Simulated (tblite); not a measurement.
**Geometry relaxation, with input and output: C$_{3}$H$_{5}$AlCl$_{3}$N (part 1 of 2)**

The run: geometry relaxation of C$_{3}$H$_{5}$AlCl$_{3}$N, SMILES CC#[N+][AlH2-][C](Cl)(Cl)Cl. Method and program: GFN2-xTB geometry optimisation, gas phase (tblite 0.8.0).

It belongs to a series of runs on one base structure; here: H on Al replaced by CCl3.

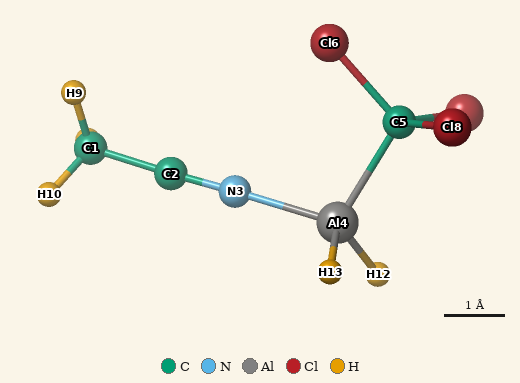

**Figure 1.** The starting structure (ball-and-stick view, seen at a tilt; atoms are numbered from 1 in the order of the input). Sticks mark near contacts.

**Results in brief**

| quantity | value |
| --- | --- |
| outcome | converged |
| total energy | −724.3537 eV |
| hardware | 1 CPU thread, shared host |
| wall time | 0.88 s |
| peak memory | 0.18 GiB |

**Input file**
```
{"job": {"kind": "relax", "xc": "GFN2-xTB", "basis": "xTB"}, "charge": 0, "multiplicity": 1}
C      2.644400     1.101500     0.916600
C      1.365300     0.787800     0.252200
N      0.366600     0.501500    -0.260500
Al    -1.270300     0.090200    -1.089700
C     -2.048600    -1.460700    -0.080900
Cl    -1.081500    -1.647200     1.394300
Cl    -1.789600    -2.885300    -1.145300
Cl    -3.753800    -1.193300     0.262200
H      2.565100     0.917800     2.009200
H      2.774500     2.209700     0.822000
H      3.465500     0.517400     0.477100
H     -1.006600    -0.303300    -2.616300
H     -2.235400     1.364400    -0.958500
```

The first line tells a small driver script what to run in tblite; the rest is the geometry in Å.

Command:
```bash
OMP_NUM_THREADS=1 python <driver script> task.json out
```

**The program's output**
```
step      E/eV     max force
  0    -723.52405    2.301
  1    -723.69055    2.148
  2    -723.62887    7.215
  3    -723.83349    0.511
  4    -723.84821    0.367
  5    -723.88620    0.404
  6    -723.89317    0.296
  7    -723.90274    0.202
  8    -723.90768    0.189
  9    -723.91295    0.191
 10    -723.91768    0.229
 11    -723.92490    0.235
 12    -723.93440    0.252
 13    -723.94470    0.266
 14    -723.95350    0.240
 15    -723.96118    0.191
 16    -723.96784    0.230
 17    -723.97387    0.185
 18    -723.98050    0.241
 19    -723.98983    0.319
 20    -724.00409    0.510
 21    -724.02109    0.619
 22    -724.04194    0.452
 23    -724.05899    0.304
 24    -724.06900    0.271
 25    -724.08145    0.300
 26    -724.08974    0.238
 27    -724.09353    0.155
 28    -724.09526    0.144
 29    -724.09725    0.143
 30    -724.10277    0.128
 31    -724.10705    0.148
 32    -724.11153    0.139
 33    -724.11398    0.128
 34    -724.11600    0.114
 35    -724.11794    0.122
 36    -724.12026    0.140
 37    -724.12309    0.140
 38    -724.12685    0.167
 39    -724.13239    0.192
 40    -724.14124    0.375
 41    -724.15539    0.592
 42    -724.17620    0.713
 43    -724.20143    0.572
 44    -724.22227    0.335
 45    -724.23490    0.382
 46    -724.25005    0.479
 47    -724.26623    0.363
 48    -724.29043    0.245
 49    -724.29640    0.171
 50    -724.30274    0.160
 51    -724.30539    0.142
 52    -724.31025    0.142
 53    -724.31385    0.124
 54    -724.31690    0.187
 55    -724.31984    0.198
 56    -724.32382    0.179
 57    -724.32777    0.140
 58    -724.33021    0.102
 59    -724.33142    0.109
 60    -724.33255    0.106
 61    -724.33458    0.124
 62    -724.33753    0.145
 63    -724.34011    0.111
 64    -724.34143    0.076
 65    -724.34206    0.062
 66    -724.34246    0.047
 67    -724.34283    0.051
 68    -724.34309    0.050
 69    -724.34329    0.050
 70    -724.34354    0.064
 71    -724.34382    0.060
 72    -724.34405    0.041
 73    -724.34425    0.040
 74    -724.34449    0.049
 75    -724.34485    0.074
 76    -724.34527    0.076
 77    -724.34558    0.048
 78    -724.34574    0.023
 79    -724.34585    0.024
 80    -724.34595    0.041
 81    -724.34609    0.046
 82    -724.34629    0.043
 83    -724.34663    0.056
 84    -724.34718    0.069
 85    -724.34784    0.068
 86    -724.34837    0.053
 87    -724.34869    0.048
 88    -724.34894    0.053
 89    -724.34929    0.049
 90    -724.34965    0.040
 91    -724.34991    0.031
 92    -724.35006    0.029
 93    -724.35023    0.041
 94    -724.35051    0.055
 95    -724.35099    0.063
 96    -724.35158    0.077
 97    -724.35211    0.073
 98    -724.35249    0.054
 99    -724.35279    0.040
100    -724.35300    0.034
101    -724.35316    0.042
102    -724.35325    0.036
103    -724.35334    0.030
104    -724.35347    0.072
105    -724.35356    0.062
106    -724.35365    0.025
107    -724.35368    0.014
108    -724.35369    0.006
```

**Trajectory as extended XYZ (Å, eV, eV/Å), 17 of the 109 frames kept, from step=0 to step=108**
```
13
Properties=species:S:1:pos:R:3:forces:R:3 step=0 energy=-723.52405
C     2.6444    1.1015    0.9166   -1.5660   0.5300  -0.2370
C     1.3653    0.7878    0.2522    0.7070  -0.2090   0.4340
N     0.3666    0.5015   -0.2605    1.7730   0.5180   0.8940
Al   -1.2703    0.0902   -1.0897   -1.2880   0.7700  -1.7440
C    -2.0486   -1.4607   -0.0809    0.2540   0.1310  -0.4270
Cl   -1.0815   -1.6472    1.3943   -0.1290  -0.3300   0.4120
Cl   -1.7896   -2.8853   -1.1453   -0.2250   0.0010   0.3680
Cl   -3.7538   -1.1933    0.2622   -0.0040  -0.3710   0.2070
H     2.5651    0.9178    2.0092   -0.0590  -0.2010  -0.6800
H     2.7745    2.2097    0.8220    0.1870  -0.8620  -0.1820
H     3.4655    0.5174    0.4771   -0.3720   0.3460   0.1180
H    -1.0066   -0.3033   -2.6163    0.2610  -0.0050   0.5560
H    -2.2354    1.3644   -0.9585    0.4600  -0.3180   0.2810
13
Properties=species:S:1:pos:R:3:forces:R:3 step=7 energy=-723.90274
C     2.6029    1.1207    0.9228   -0.0070  -0.0790  -0.0690
C     1.3834    0.7702    0.2779   -0.0020   0.0910  -0.0390
N     0.3995    0.5107   -0.2566   -0.0340  -0.0050  -0.0530
Al   -1.3460    0.1636   -1.2203    0.0540  -0.0200   0.0420
C    -1.9932   -1.4278   -0.0932   -0.0070  -0.0830   0.1090
Cl   -1.1272   -1.7073    1.4396    0.0380  -0.0870   0.1480
Cl   -1.8215   -2.8887   -1.0929    0.0840   0.0080  -0.0470
Cl   -3.7234   -1.2514    0.2875    0.0030   0.0910  -0.0020
H     2.5390    0.8797    1.9890   -0.0250   0.0690  -0.1460
H     2.8031    2.1893    0.7865   -0.1080  -0.1560   0.0690
H     3.4292    0.5548    0.4798   -0.1330   0.0190   0.0420
H    -0.9399   -0.3139   -2.6255    0.0820   0.0690  -0.0410
H    -2.2102    1.4006   -0.9122    0.0570   0.0850  -0.0140
13
Properties=species:S:1:pos:R:3:forces:R:3 step=14 energy=-723.95350
C     2.5539    1.0985    0.8905   -0.1410   0.0680   0.0300
C     1.3369    0.7808    0.2271    0.0280  -0.0610   0.0560
N     0.3602    0.5180   -0.3170    0.1010   0.0420   0.0290
Al   -1.3526    0.1632   -1.2314    0.0200  -0.1720   0.1320
C    -1.9300   -1.4416   -0.0107    0.0890   0.1250   0.1100
Cl   -1.1454   -1.8274    1.5594   -0.1350  -0.0400  -0.1820
Cl   -1.7627   -2.8565   -1.0846    0.0280   0.1510   0.0590
Cl   -3.6812   -1.2015    0.2933    0.2250   0.0370  -0.0750
H     2.4761    0.8704    1.9542   -0.0740  -0.1140  -0.0160
H     2.7502    2.1679    0.7952    0.0450  -0.0340  -0.1090
H     3.3698    0.5195    0.4562   -0.0200   0.0510  -0.0120
H    -0.8518   -0.2460   -2.6320   -0.0780  -0.0370   0.0030
H    -2.1280    1.4553   -0.9179   -0.0890  -0.0150  -0.0240
13
Properties=species:S:1:pos:R:3:forces:R:3 step=20 energy=-724.00409
C     2.4892    1.0806    0.8762   -0.1060   0.0840   0.0130
C     1.2937    0.7765    0.1959   -0.0940  -0.0410  -0.1400
N     0.3387    0.5280   -0.3852    0.0190  -0.0220   0.0110
Al   -1.3554    0.1186   -1.2011   -0.2030   0.2140  -0.3010
C    -1.7995   -1.4005    0.1248    0.0310  -0.1490  -0.0330
Cl   -1.2014   -2.0019    1.6665   -0.0150  -0.0700   0.1590
Cl   -1.6515   -2.7225   -1.0880    0.0840   0.1530  -0.0400
Cl   -3.5511   -1.0703    0.2467    0.0180   0.1430  -0.0320
H     2.3672    0.8077    1.9169    0.0980   0.0590   0.2760
H     2.7060    2.1352    0.7546    0.0400   0.2460   0.1530
H     3.2903    0.5130    0.4346    0.3980  -0.2970  -0.1180
H    -0.8332   -0.2146   -2.6148   -0.1290  -0.1770  -0.0050
H    -2.0975    1.4508   -0.9449   -0.1410  -0.1440   0.0560
13
Properties=species:S:1:pos:R:3:forces:R:3 step=27 energy=-724.09353
C     2.4867    1.0699    0.8767    0.0420  -0.0410   0.0270
C     1.2972    0.7627    0.1671   -0.0110   0.0620  -0.0030
N     0.3436    0.5258   -0.4247    0.0510   0.0150  -0.0730
Al   -1.4154    0.1057   -1.2289    0.0520   0.0800   0.0320
C    -1.6982   -1.3703    0.1980   -0.0220  -0.0570   0.0810
Cl   -1.2645   -2.1175    1.7351   -0.0950   0.0090  -0.0690
Cl   -1.5439   -2.5835   -1.1118    0.0550  -0.0740   0.0790
Cl   -3.4398   -0.9314    0.1887    0.0100  -0.0590   0.0210
H     2.3647    0.8092    1.9284    0.0020  -0.0230   0.0000
H     2.6995    2.1373    0.7940    0.0160  -0.0600  -0.0290
H     3.3071    0.4884    0.4502    0.0000   0.0780   0.0520
H    -0.9336   -0.2944   -2.6401   -0.1240   0.0800  -0.0490
H    -2.2079    1.3988   -0.9506    0.0240  -0.0080  -0.0700
13
Properties=species:S:1:pos:R:3:forces:R:3 step=34 energy=-724.11600
C     2.4894    1.0620    0.8876    0.0550   0.0060   0.0000
C     1.3118    0.7724    0.1472    0.0540  -0.0250   0.0070
N     0.3820    0.5447   -0.4866    0.0060  -0.0260  -0.0030
Al   -1.4198    0.1152   -1.2245   -0.0220   0.0070   0.0370
C    -1.6714   -1.3734    0.2300    0.0090  -0.0170   0.0370
Cl   -1.3393   -2.1696    1.7653    0.0360   0.0570   0.0670
Cl   -1.4665   -2.5867   -1.0711    0.0270  -0.0040  -0.0530
Cl   -3.4083   -0.9234    0.1754   -0.0310  -0.0350  -0.1040
H     2.3633    0.7988    1.9388   -0.0780  -0.0270  -0.0520
H     2.7081    2.1273    0.8094    0.0070   0.0160   0.0020
H     3.3260    0.4932    0.4754   -0.0560   0.0150   0.0080
H    -1.0522   -0.2610   -2.6743   -0.0400  -0.0400  -0.0100
H    -2.2275    1.4012   -0.9904    0.0330   0.0730   0.0640
13
Properties=species:S:1:pos:R:3:forces:R:3 step=40 energy=-724.14124
C     2.4985    1.0668    0.8893   -0.1380  -0.0730  -0.0640
C     1.3510    0.7674    0.1049   -0.1190   0.0770  -0.0940
N     0.4321    0.5262   -0.5407   -0.1030  -0.0910  -0.0190
Al   -1.4522    0.1398   -1.1954    0.0410  -0.1380  -0.0570
C    -1.6468   -1.3902    0.2656   -0.0160   0.1330  -0.3500
Cl   -1.3831   -2.1416    1.8321   -0.0770   0.0240  -0.1390
Cl   -1.3588   -2.5970   -1.0473    0.1200   0.0540   0.2660
Cl   -3.3973   -0.9730    0.0568    0.1460   0.0080   0.0120
H     2.2929    0.7672    1.9187    0.0920   0.0780  -0.0030
H     2.7255    2.1343    0.8353   -0.0460  -0.1180   0.0430
H     3.3372    0.4918    0.4986    0.0870   0.0120   0.0510
H    -1.2175   -0.2615   -2.6861   -0.0460   0.0030   0.2050
H    -2.1857    1.4703   -0.9495    0.0590   0.0300   0.1480
13
Properties=species:S:1:pos:R:3:forces:R:3 step=47 energy=-724.26623
C     2.4466    1.0348    0.8494   -0.1330   0.0710   0.0320
C     1.3547    0.7586   -0.0255    0.0090  -0.1790   0.0360
N     0.4612    0.4427   -0.6774    0.0450   0.0800   0.0150
Al   -1.4974    0.1828   -1.1365    0.0450   0.3050  -0.0250
C    -1.5678   -1.3633    0.2531   -0.0040  -0.0540   0.3590
Cl   -1.5226   -2.0576    1.8891   -0.0850   0.1670  -0.2600
Cl   -1.0136   -2.5929   -0.8869    0.1400  -0.0810  -0.0710
Cl   -3.2965   -1.0399   -0.2159    0.0010  -0.0070   0.0610
H     2.1446    0.7161    1.8474    0.0240  -0.0130   0.0660
H     2.7012    2.0923    0.8791   -0.1680   0.0940  -0.0940
H     3.3391    0.4906    0.5550    0.0100  -0.1760  -0.1330
H    -1.5632   -0.2678   -2.5999    0.0530  -0.0610  -0.1250
H    -1.9908    1.6042   -0.7486    0.0630  -0.1460   0.1390
13
Properties=species:S:1:pos:R:3:forces:R:3 step=54 energy=-724.31690
C     2.3988    1.0052    0.8388   -0.0290   0.0280  -0.0510
C     1.3256    0.7135   -0.0425   -0.1060  -0.1540  -0.0070
N     0.4548    0.4317   -0.7361   -0.0160  -0.0100  -0.0430
Al   -1.4875    0.2106   -1.1261    0.0670   0.0120  -0.0830
C    -1.5254   -1.3361    0.2779   -0.0570   0.0200   0.0920
Cl   -1.5845   -2.0187    1.8920    0.0330   0.0260   0.0440
Cl   -0.8760   -2.5597   -0.8351    0.0080   0.0310  -0.0120
Cl   -3.2481   -1.0422   -0.2611   -0.0250  -0.0380  -0.0600
H     2.1084    0.7015    1.8466    0.0700   0.0050  -0.0360
H     2.5915    2.0774    0.8212    0.0850  -0.0060   0.0340
H     3.2843    0.4535    0.5182    0.0020   0.0680   0.0810
H    -1.5538   -0.2491   -2.5998    0.0080   0.0810   0.0050
H    -1.8925    1.6130   -0.6116   -0.0390  -0.0640   0.0370
```

Hardware used: one thread of Arm Neoverse V2. The machine was shared with other jobs.
